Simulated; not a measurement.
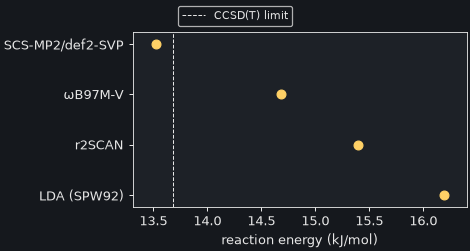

Electronic reaction energy of CH₄GeOS (C[O][Ge][SH]) [singlet] + NH₃ (N) → GeNH₃S ([NH2][Ge][SH]) [singlet] + CH₄O (CO) (SMILES in brackets) at several levels (functionals in def2-TZVPP unless a basis is named), isolated molecules at PBE0-D4 triple-zeta geometries, minima by their frequencies, no zero-point or thermal terms. The line is frozen-core CCSD(T) at the basis limit (MP2 extrapolated from triple and quadruple zeta, plus CCSD(T) less MP2 in a smaller set). No dispersion term is added to r2SCAN. The distance of SCS-MP2/def2-SVP to the limit includes basis error.

Q: What range do the values span, the line included?

A: From 13.5 kJ/mol (SCS-MP2/def2-SVP) to 16.2 kJ/mol (LDA (SPW92)).

Q: Give the values.

A:
```
           level  kJ/mol  less CCSD(T) limit
SCS-MP2/def2-SVP    13.5                −0.2
         ωB97M-V    14.7                 1.0
          r2SCAN    15.4                 1.7
     LDA (SPW92)    16.2                 2.5
   CCSD(T) limit    13.7                 0.0
```

Caveats: no scalar relativity up to krypton; outer-core shells are correlated without core-valence functions, which makes the correlated values less sure; one conformer of each flexible molecule.
